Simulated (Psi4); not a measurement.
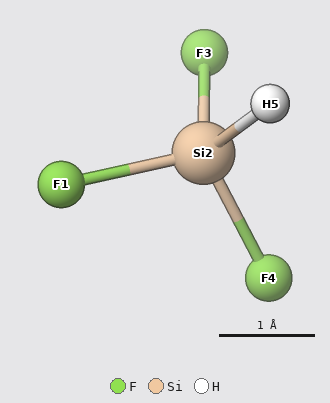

**Figure 1.** The structure (ball-and-stick view, seen at a tilt; atoms are numbered from 1 in the order of the input).

# Single-point calculation, with input and output: SiHF$_{3}$

SiHF$_{3}$, SMILES F[SiH](F)F, computed with B2PLYP/STO-3G, RKS (Psi4 1.11).

The geometry comes from this level: PBE0-D4/def2-TZVP.

The input (input.in)
```
memory 1.6 GB

molecule molecule1 {
  0 1
  F     -0.84489655    -0.15533549     2.81814857
  Si     0.07691185     0.00321253    -0.00340151
  F     -1.12835547     2.42149506    -1.24192801
  F     -0.93711519    -2.38729101    -1.44979788
  H      2.83345535     0.11791891    -0.12302117
  units au
  symmetry c1
}

set {
  basis                STO-3G
  puream               true
  scf_type             df
  dft_radial_points    99
  dft_spherical_points 590
  num_frozen_docc      8
}

result = energy("b2plyp")
print_variables()
```

Machine: 1 thread of Intel Xeon (Sapphire Rapids), 16 GiB of memory available, shared host.

Launched with:
```bash
psi4 -i input.in -o input.out -n 1
```

Output
```
Psi4 1.11 release

   => Loading Basis Set <=

    Name: STO-3G
    Role: ORBITAL
    Keyword: BASIS

         ---------------------------------------------------------
                                   SCF
                              RKS Reference
                        1 Threads,   1525 MiB Core
         ---------------------------------------------------------

  ==> Geometry <==

    Molecular point group: c1
    Full point group: C1

    Geometry (in Bohr), charge = 0, multiplicity = 1:

       Center              X                  Y                   Z               Mass
    ------------   -----------------  -----------------  -----------------  -----------------
         F           -0.260051609579    -0.130997428409     2.792762638130    18.998403162730
         SI           0.661756790421     0.027550591591    -0.028787441870    27.976926534650
         F           -0.543510529579     2.445833121591    -1.267313941870    18.998403162730
         F           -0.352270249579    -2.362952948409    -1.475183811870    18.998403162730
         H            3.418300290421     0.142256971591    -0.148407101870     1.007825032230

  Running in c1 symmetry.

  Rotational constants: A =      0.23792  B =      0.23791  C =      0.13655 [cm^-1]
  Rotational constants: A =   7132.64485  B =   7132.23786  C =   4093.74178 [MHz]
  Nuclear repulsion =  188.407850502799874

  Charge       = 0
  Multiplicity = 1
  Electrons    = 42
  Nalpha       = 21
  Nbeta        = 21

  ==> Algorithm <==

  SCF Algorithm Type is DF.
  DIIS enabled.
  MOM disabled.
  Fractional occupation disabled.
  Guess Type is SAD.
  Energy threshold   = 1.00e-06
  Density threshold  = 1.00e-06
  Integral threshold = 1.00e-12

  ==> Primary Basis <==

  Basis Set: STO-3G
    Blend: STO-3G
    Number of shells: 15
    Number of basis functions: 25
    Number of Cartesian functions: 25
    Spherical Harmonics?: true
    Max angular momentum: 1

  ==> DFT Potential <==

   => LibXC <=

    Version 7.1.2

   => Composite Functional: B2PLYP <=

    B2PLYP Double Hybrid Exchange-Correlation Functional

    Deriv               =              1
    GGA                 =           TRUE
    Meta                =          FALSE

    Exchange Hybrid     =           TRUE
    MP2 Hybrid          =           TRUE

   => Exchange Functionals <=

    0.4700     XC_GGA_X_B88

   => Exact (HF) Exchange <=

    0.5300               HF

   => Correlation Functionals <=

    0.7300     XC_GGA_C_LYP

   => MP2 Correlation <=

    0.2700       MP2

   => LibXC Density Thresholds  <==

    XC_GGA_C_LYP:  1.00E-14
    XC_GGA_X_B88:  1.00E-15

   => Molecular Quadrature <=

    Radial Scheme          =       TREUTLER
    Pruning Scheme         =           NONE
    Nuclear Scheme         =       TREUTLER

    Blocking Scheme        =         OCTREE
    BS radius alpha        =              1
    Pruning alpha          =              1
    Radial Points          =             99
    Spherical Points       =            590
    Total Points           =         275498
    Total Blocks           =           2077
    Max Points             =            256
    Max Functions          =             23
    Weights Tolerance      =       1.00E-15

   => Loading Basis Set <=

    Name: (STO-3G AUX)
    Role: JKFIT
    Keyword: DF_BASIS_SCF

  ==> Integral Setup <==

  DFHelper Memory: AOs need 0.003 GiB; user supplied 0.953 GiB.
  SCF_SUBTYPE=INCORE selected. In-core MEM_DF algorithm will be used.
  Using in-core AOs.

  ==> MemDFJK: Density-Fitted J/K Matrices <==

    J tasked:                   Yes
    K tasked:                   Yes
    wK tasked:                   No
    Memory [MiB]:               975
    Algorithm:                 Core
    Schwarz Cutoff:           1E-12
    Mask sparsity (%):       1.9200
    Fitting Condition:        1E-10

   => Auxiliary Basis Set <=

  Basis Set: (STO-3G AUX)
    Blend: DEF2-UNIVERSAL-JKFIT
    Number of shells: 119
    Number of basis functions: 377
    Number of Cartesian functions: 454
    Spherical Harmonics?: true
    Max angular momentum: 4

  Cached 100.0% of DFT collocation blocks in 0.165 [GiB].

  Minimum eigenvalue in the overlap matrix is 3.3120898184E-01.
  Reciprocal condition number of the overlap matrix is 1.8555971308E-01.
    Using symmetric orthogonalization.

  ==> Pre-Iterations <==

  SCF Guess: Superposition of Atomic Densities via on-the-fly atomic UHF (no occupation information).

   -------------------------
    Irrep   Nso     Nmo
   -------------------------
     A         25      25
   -------------------------
    Total      25      25
   -------------------------

  ==> Iterations <==

                           Total Energy        Delta E     RMS |[F,P]|

   @DF-RKS iter SAD:  -580.10922624956493   -5.80109e+02   0.00000e+00
   @DF-RKS iter   1:  -581.34739699048384   -1.23817e+00   1.40629e-02 DIIS/ADIIS
   @DF-RKS iter   2:  -581.43929510064891   -9.18981e-02   6.34502e-03 DIIS/ADIIS
   @DF-RKS iter   3:  -581.45674339323159   -1.74483e-02   3.56717e-04 DIIS/ADIIS
   @DF-RKS iter   4:  -581.45684947062989   -1.06077e-04   6.32643e-05 DIIS
   @DF-RKS iter   5:  -581.45685315286141   -3.68223e-06   8.08820e-06 DIIS
   @DF-RKS iter   6:  -581.45685321731764   -6.44562e-08   5.14249e-07 DIIS
  Energy and wave function converged.

  ==> Post-Iterations <==

   Electrons on quadrature grid:
      Ntotal   =   41.9999952455 ; deviation = -4.755e-06

    Orbital Energies [Eh]
    ---------------------

    Doubly Occupied:

       1A    -66.566149     2A    -24.947038     3A    -24.946761
       4A    -24.946740     5A     -5.557945     6A     -3.744714
       7A     -3.744713     8A     -3.742802     9A     -1.259934
      10A     -1.221615    11A     -1.221583    12A     -0.547430
      13A     -0.442874    14A     -0.409930    15A     -0.409929
      16A     -0.309508    17A     -0.309499    18A     -0.298539
      19A     -0.298530    20A     -0.297420    21A     -0.282950

    Virtual:

      22A      0.342027    23A      0.424009    24A      0.424042
      25A      0.473330

    Final Occupation by Irrep:
              A
    DOCC [    21 ]
    NA   [    21 ]
    NB   [    21 ]

  @DF-RKS Final Energy:  -581.45685321731764

   => Energetics <=

    Nuclear Repulsion Energy =            188.4078505027998744
    One-Electron Energy =               -1190.4951391846961997
    Two-Electron Energy =                 446.0852787955535064
    DFT Exchange-Correlation Energy =     -25.4548433309748177
    Empirical Dispersion Energy =           0.0000000000000000
    VV10 Nonlocal Energy =                  0.0000000000000000
    Total Energy =                       -581.4568532173176436

Computation Completed

Properties will be evaluated at   0.000000,   0.000000,   0.000000 [a0]

Properties computed using the SCF density matrix

 Multipole Moments:

 ------------------------------------------------------------------------------------
     Multipole            Electronic (a.u.)      Nuclear  (a.u.)        Total (a.u.)
 ------------------------------------------------------------------------------------

 L = 1.  Multiply by 2.5417464519 to convert [e a0] to [Debye]
 Dipole X            :         -1.9584122            2.2804039            0.3219917
 Dipole Y            :         -0.0814883            0.0949100            0.0134217
 Dipole Z            :          0.0849342           -0.0990473           -0.0141131
 Magnitude           :                                                    0.3225802

 ------------------------------------------------------------------------------------

	total time  =          3 seconds =       0.05 minutes

   => Loading Basis Set <=

    Name: (STO-3G AUX)
    Role: RIFIT
    Keyword: DF_BASIS_MP2

	 --------------------------------------------------------
	                          DF-MP2
	      2nd-Order Density-Fitted Moller-Plesset Theory
	              RMP2 Wavefunction,   1 Threads

	 --------------------------------------------------------

   => Auxiliary Basis Set <=

  Basis Set: (STO-3G AUX)
    Blend: DEF2-SVP-RI
    Number of shells: 74
    Number of basis functions: 220
    Number of Cartesian functions: 253
    Spherical Harmonics?: true
    Max angular momentum: 3

	 --------------------------------------------------------
	                 NBF =    25, NAUX =   220
	 --------------------------------------------------------
	   CLASS    FOCC     OCC    AOCC    AVIR     VIR    FVIR
	   PAIRS       8      21      13       4       4       0
	 --------------------------------------------------------

	-----------------------------------------------------------
	 ==================> DF-MP2 Energies <====================
	-----------------------------------------------------------
	 Reference Energy          =    -581.4568532173176436 [Eh]
	 Singles Energy            =      -0.0000000000000000 [Eh]
	 Same-Spin Energy          =      -0.0218421797258406 [Eh]
	 Opposite-Spin Energy      =      -0.0913083686795127 [Eh]
	 Correlation Energy        =      -0.1131505484053534 [Eh]
	 Total Energy              =    -581.5700037657229586 [Eh]
	-----------------------------------------------------------
	 ================> DF-SCS-MP2 Energies <==================
	-----------------------------------------------------------
	 SCS Same-Spin Scale       =       0.3333333333333333 [-]
	 SCS Opposite-Spin Scale   =       1.2000000000000000 [-]
	 SCS Same-Spin Energy      =      -0.0072807265752802 [Eh]
	 SCS Opposite-Spin Energy  =      -0.1095700424154153 [Eh]
	 SCS Correlation Energy    =      -0.1168507689906955 [Eh]
	 SCS Total Energy          =    -581.5737039863083737 [Eh]
	-----------------------------------------------------------

    B2PLYP Energy Summary
    ---------------------
    DFT Reference Energy                  =  -581.4568532173176436
    Scaled MP2 Correlation                =    -0.0305506480694454
    @Final double-hybrid DFT total energy =  -581.4874038653871366

	total time  =          0 seconds =       0.00 minutes

  Variable Map:
  ----------------------------------------------------------------------------
  "B2PLYP DOUBLE-HYBRID CORRECTION ENERGY" =>      -0.030550648069
  "B2PLYP TOTAL ENERGY"                    =>    -581.487403865387
  "CURRENT ENERGY"                         =>    -581.487403865387
  "CURRENT REFERENCE ENERGY"               =>    -581.456853217318
  "DD SOLVATION ENERGY"                    =>       0.000000000000
  "DFT FUNCTIONAL TOTAL ENERGY"            =>    -581.456853217318
  "DFT TOTAL ENERGY"                       =>    -581.487403865387
  "DFT VV10 ENERGY"                        =>       0.000000000000
  "DFT XC ENERGY"                          =>     -25.454843330975
  "DOUBLE-HYBRID CORRECTION ENERGY"        =>      -0.030550648069
  "GRID ELECTRONS ALPHA"                   =>      20.999997622733
  "GRID ELECTRONS BETA"                    =>      20.999997622733
  "GRID ELECTRONS TOTAL"                   =>      41.999995245465
  "NUCLEAR REPULSION ENERGY"               =>     188.407850502800
  "ONE-ELECTRON ENERGY"                    =>   -1190.495139184696
  "PCM POLARIZATION ENERGY"                =>       0.000000000000
  "PE ENERGY"                              =>       0.000000000000
  "SCF ITERATION ENERGY"                   =>    -581.456853217318
  "SCF ITERATIONS"                         =>       6.000000000000
  "SCF TOTAL ENERGY"                       =>    -581.456853217318
  "TWO-ELECTRON ENERGY"                    =>     446.085278795554
  "XC GRID RADIAL POINTS"                  =>      99.000000000000
  "XC GRID SPHERICAL POINTS"               =>     590.000000000000
  "XC GRID TOTAL POINTS"                   =>  275498.000000000000

  Array Variable Map:
  ----------------------------------------------------------------------------
  "CURRENT DIPOLE"                         =>       0.321991692099 ... -0.014113148725 1 by 3
  "SCF DIPOLE"                             =>       0.321991692099 ... -0.014113148725 1 by 3
  "SCF TOTAL ENERGIES"                     =>    -580.109226249565 ... -581.456853217318 1 by 7

    Psi4 run time: 0:00:02.55
```

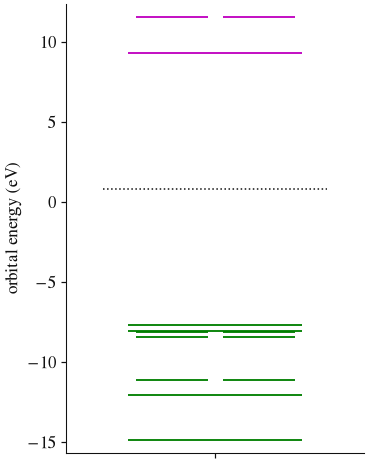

**Figure 2.** Orbital energies near the frontier; the dotted line parts filled from empty levels, and levels within 0.02 eV of each other stand side by side. Highest filled −7.70 eV, lowest empty 9.31 eV, 17.01 eV apart.

Results in brief

| quantity | value |
| --- | --- |
| outcome | converged |
| total energy | −581.487404 hartree |
| SCF energy | −581.456853 hartree |
| basis functions | 25 |
| HOMO | −7.70 eV |
| LUMO | 9.31 eV |
| wall time | 3.9 s |
| peak memory | 0.39 GiB |
